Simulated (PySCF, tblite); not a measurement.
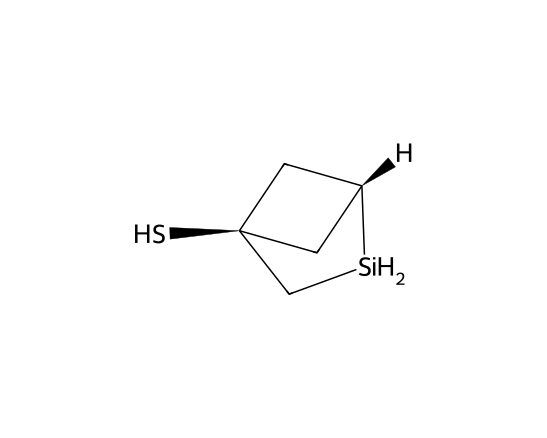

A structural formula.

Give its SMILES.

S[C@]12C[SiH2][C@H](C1)C2

Give the formula, hydrogens included.

C5H10SSi.

An optimisation with GFN2-xTB gave a structure of which point group?

C1.

The parts below concern this one geometry. Atoms keep their numbers from picture to picture. The geometry was computed by an optimisation with GFN2-xTB. A GFN2-xTB frequency run at this geometry shows a minimum.

Geometry

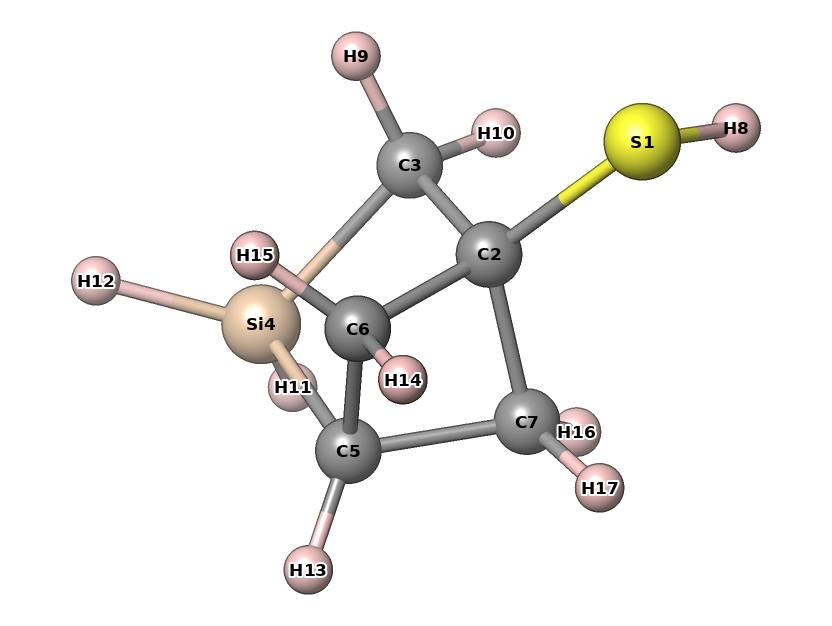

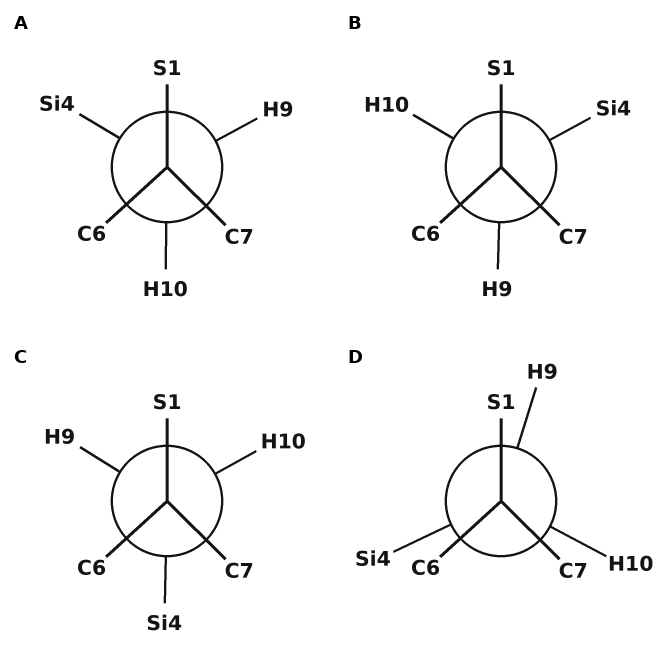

Distant atoms are faded towards the background colour. Bonds that would overlap in a projection are set slightly apart. A GFN2-xTB frequency run at this geometry shows a minimum.

Which Newman projection shows the view along C2–C3, with C2 in front?

C. The torsion angle S1–C2–C3–Si4 is −179°, antiperiplanar (anti).

Ring current

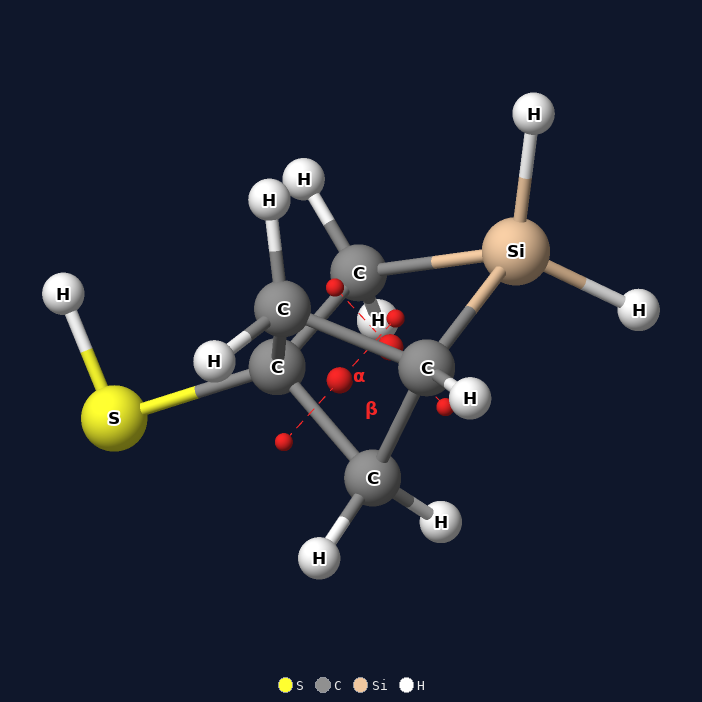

The small points mark where nucleus-independent chemical shifts (NICS) were computed: at the centre of each lettered ring and 1 Å above and below it. A GFN2-xTB frequency run at this geometry shows a minimum. Properties computed with GIAO PBE0/pcSseg-1 NMR shielding, non-relativistic, gas phase (PySCF 2.14.0).

Give NICS(0), NICS(1) and the out-of-plane component NICS(1)zz for each ring (means of the two sides).

```json
{"ring": "α", "members": "C4Si", "NICS(0)": "−6.6", "NICS(1)": "−9.8", "NICS(1)zz": "−9.1"}
{"ring": "β", "members": "C4", "NICS(0)": "−9.2", "NICS(1)": "−5.1", "NICS(1)zz": "−5.0"}
```

Values in ppm.

NMR shielding

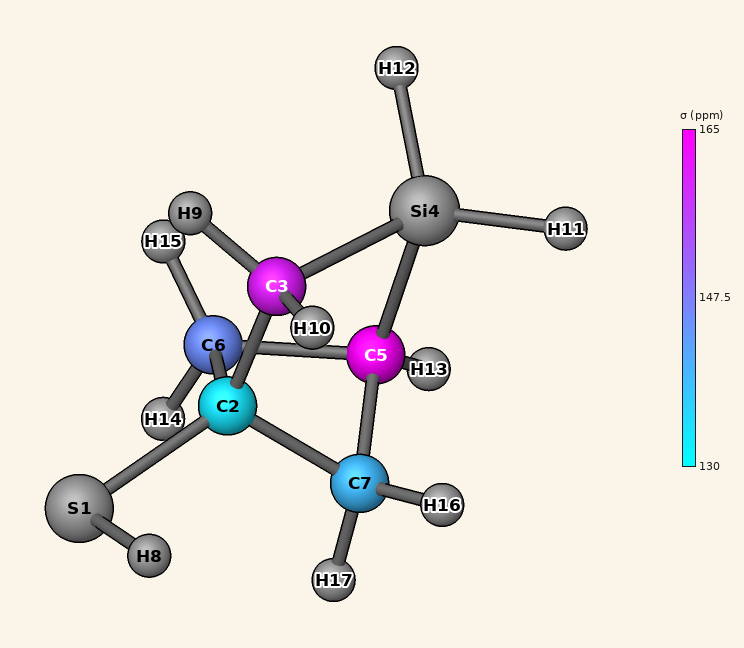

Atoms are coloured by their isotropic NMR shieldings (C only, the others grey). A GFN2-xTB frequency run at this geometry shows a minimum. Method: GIAO PBE0/pcSseg-1 NMR shielding, non-relativistic, gas phase (PySCF 2.14.0).

Which C atom is the most shielded (lowest chemical shift)?

C5 (164.9 ppm).

Which C atom is the least shielded (highest chemical shift)?

C2 (133.4 ppm).

How wide is the range of C shifts?

31.5 ppm.

Give the isotropic NMR shieldings of the C atoms atom by atom.

```
atom  σ (ppm)
  C2    133.4
  C3    160.8
  C5    164.9
  C6    145.4
  C7    139.1
```

Electronic properties

A GFN2-xTB frequency run at this geometry shows a minimum. Method: PBE0/def2-SVPD, gas phase (PySCF 2.14.0). Excitations: vertical, linear response.

Computed properties:

- dipole moment: 1.63 D
- HOMO energy (Kohn–Sham orbital): −6.66 eV
- LUMO energy (Kohn–Sham orbital): 0.19 eV
- HOMO–LUMO gap: 6.85 eV
- mean static polarisability: 101.0 bohr³
- lowest vertical singlet excitation: 5.37 eV
- its oscillator strength: 0.006
- brightest of the 8 lowest singlets: 7.18 eV
- its oscillator strength: 0.06

The geometry is semi-empirical. Around Si such bond lengths and angles can be off by a tenth of an ångström or more and by several degrees, and values that hang on the shape move with them.

Wall times with 17 atoms in the input: PBE0/pcSseg-1 NMR shielding in PySCF, 66 s; TDDFT PBE0/def2-SVPD in PySCF, 96 s. They ran on one thread of Arm Neoverse N1. The times give a sense of scale, and aren't a controlled comparison. The hosts were shared, so the times are rough.
